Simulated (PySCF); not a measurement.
```xyz
9
charge 0, multiplicity 1
N    -2.3779   -1.5412   -0.8460
C    -1.4458   -1.0331   -0.3811
Si    0.0095   -0.1921    0.4053
N    -0.0713    1.4663    0.0292
C     1.5481   -0.8697   -0.3779
N     2.5297   -1.2703   -0.8464
H     0.0273   -0.6235    1.8271
H    -0.9255    2.0000    0.1391
H     0.7558    2.0503    0.0072
```

Describe the molecule in this file.

The molecule is C2H3N3Si. SMILES: `N#C[SiH](N)C#N`. It has no ring. Among its groups: nitrile, Si–H bond, Si–N bond. Coordination, clear cases only: 2 C linear; 1 Si tetrahedral.

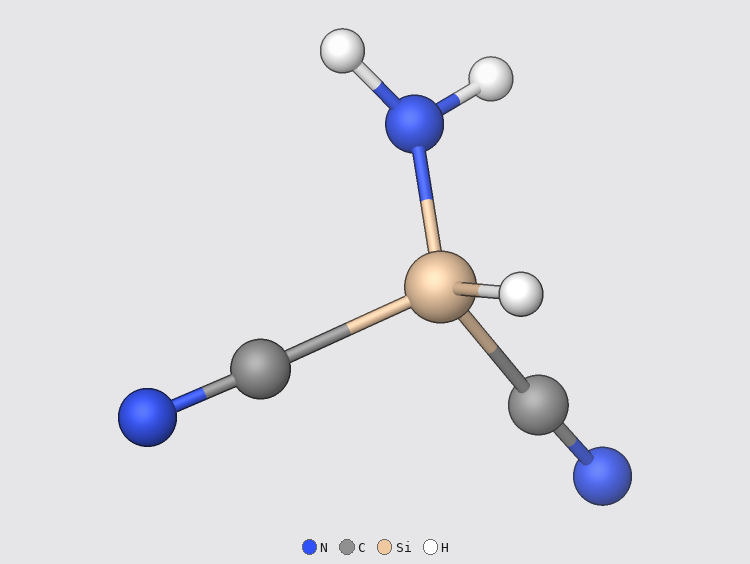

Source: calculation with PySCF.

Time and hardware: the PySCF run behind this (9 atoms in its input) took 6.3 min (wall time) on one thread of Arm Neoverse V2, with a peak memory of 3 GiB. The host was shared, so the time is rough.
